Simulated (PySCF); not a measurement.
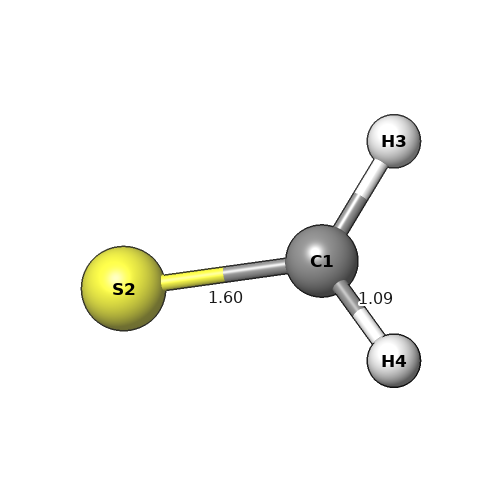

Bond lengths are marked in Å; every bond is drawn as one stick. The computed structure is the end point of a PBE0/def2-TZVP optimisation.

### Assign a bond order to each marked bond.

C1–S2 double; C1–H4 single.

### Write the SMILES.

C=S

Timing: the calculation behind this (4 atoms in its input) needed 15 s of wall time on 2 threads of Arm Neoverse V1. The host was shared, so the time is rough.
